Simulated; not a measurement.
CH₄FOY (SMILES [CH3][Y]([OH])[F])

```xyz
8

C    -0.4069   -0.0257   -1.4007
Y     0.8311   -0.1048    0.6125
O    -0.0732    0.7463    2.1931
F     2.1327   -1.6211    0.7763
H    -1.3226   -0.6292   -1.3238
H    -0.7446    0.9854   -1.6657
H     0.1393   -0.4164   -2.2692
H    -0.4636    1.0083    3.0218
```

Geometry: PBE0-D4/def2-TZVP; core potentials replace the inner electrons of Y.

The calculation used RKS PBE0-D4/def2-TZVPP.

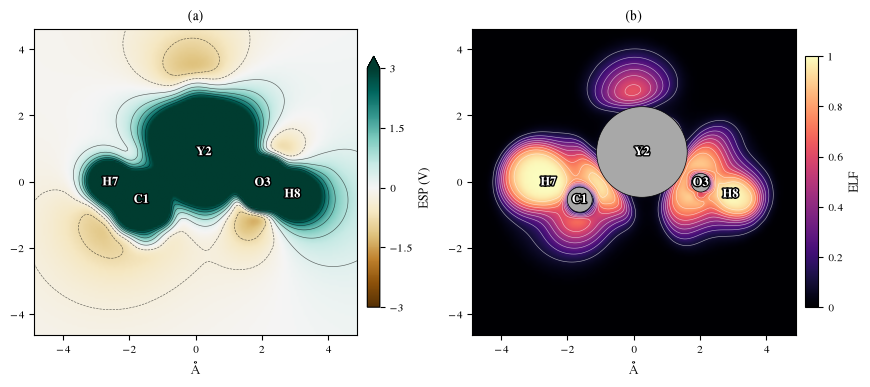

Figure 1. (a) molecular electrostatic potential; (b) electron localisation function on the plane of atoms Y2, C1 and H7. Grey discs cover the atomic cores in the ELF map.

Question: What does the map show?

Answer:
- The plane passes through C, Y, O and H nuclei.
- Y–O (2.01 Å): the ELF peaks at about 0.80 in the valence shell of O, 0.5 Å from its nucleus, and drops to about 0.15 between the two atoms: an ionic contact with no shared pair.
- C–Y (2.36 Å): the ELF peaks at about 0.95 in the valence shell of C, 0.7 Å from its nucleus, and is about 0.40 at the midpoint.
- O–H (0.95 Å): the ELF climbs to about 1 towards the hydrogen, as it does in any bond to H (a covalent bond by its length).
- C–H (1.10 Å): the ELF climbs to about 1 towards the hydrogen (an ordinary covalent bond to hydrogen).
- In this plane, outside the dense part of the molecule, the potential is most negative (−1.4 V) near O3.

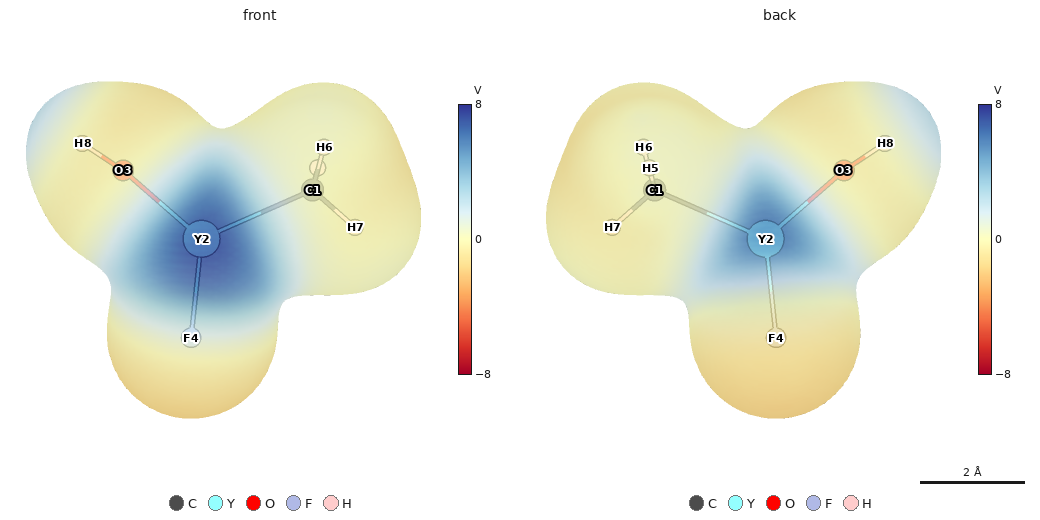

Figure 2. The molecular electrostatic potential painted on the density surface at 0.002 e/bohr³, seen from the front and from behind; red is negative and blue positive.

Question: Describe the electrostatic potential map.

Answer: The most negative region (about −1.8 V, or −42 kcal/mol for a unit charge) lies over F4, the most positive (about +7.3 V, or +168 kcal/mol for a unit charge) over Y2.

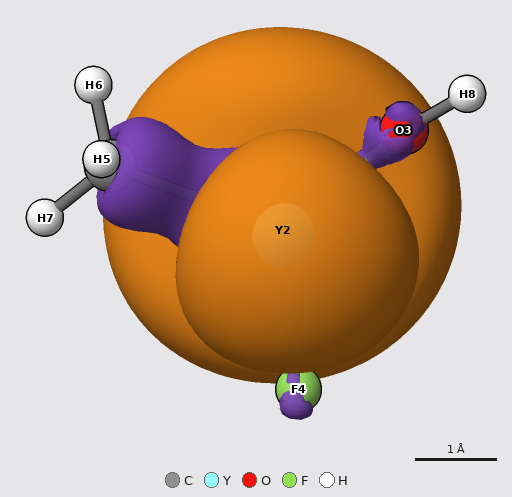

Figure 3. The LUMO at ±0.06 Å⁻³ᐟ² (orange and purple are the two phases), seen at an oblique angle.

Question: Describe this orbital and give its energy.

Answer: By Hirshfeld shares it lies mainly on Y2 (about 90 %). Its energy is −1.81 eV.

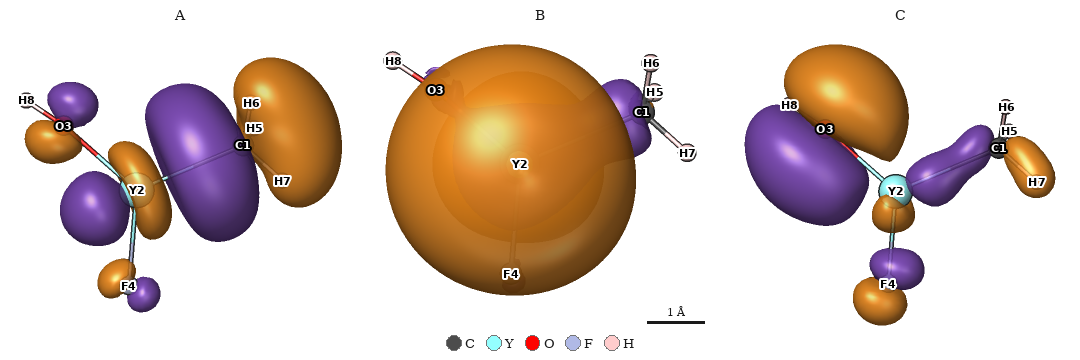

Figure 4. Three frontier orbitals at ±0.06 Å⁻³ᐟ² (orange and purple are the two phases), in no order.

Question: Order the three orbitals by energy and name them.

Answer: C is the HOMO−1 (−8.78 eV). Its weight (Hirshfeld) is mainly on O3 (about 80 %); largely a lone pair of O3. A is the HOMO (−6.58 eV). Its weight (Hirshfeld) is mainly on C1 (about 55 %) and Y2 (about 25 %). B is the LUMO (−1.81 eV). By Hirshfeld shares it lies mainly on Y2 (about 90 %).

Question: What is the HOMO–LUMO gap?

Answer: 4.77 eV between the orbital energies.

Run time: a run of the PBE0-D4/def2-TZVPP single point behind this (8 atoms in its input) took 2.8 s (wall time) on 2 threads (processor not recorded). The program was a development build.
